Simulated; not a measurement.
System: the uranium ion U⁸¹⁺, configuration [Ne] 3s1 (high spin). Method: non-relativistic Kohn-Sham, PBE, spin-polarised, spherical densities, point nucleus; computed with the in-house radial solver.

```
Z 92
configuration [Ne] 3s1
relativity non-relativistic
functional pbe,pbe
spin polarised
nucleus point
```

Wanted: the radial spin density.

The curve integrates to 1 unpaired electron, held by 3s (+1). Its largest value, 8.70 electrons/bohr, lies near r = 0.15 bohr. Regions of the opposite sign are negligible. At the nucleus the spin density is 7910 bohr⁻³.

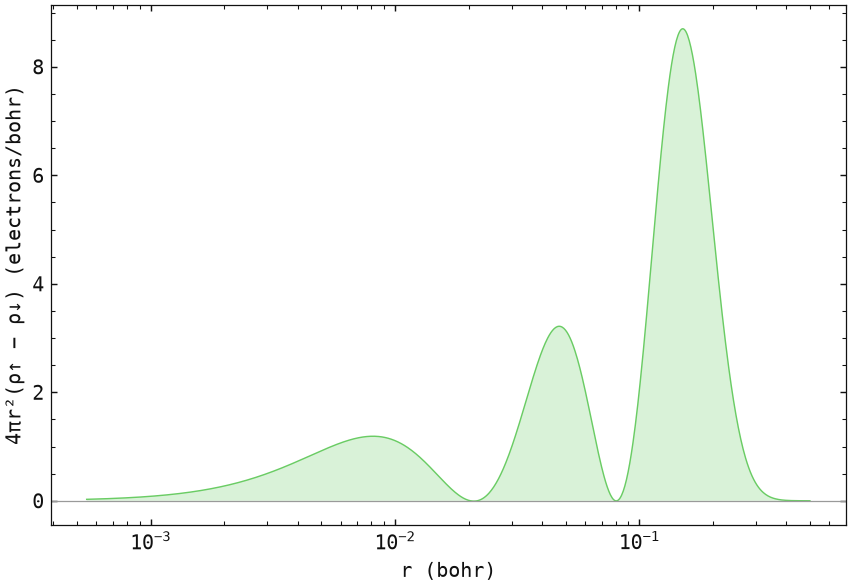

Cost: the run behind this took 0.16 s on one thread (processor not recorded).
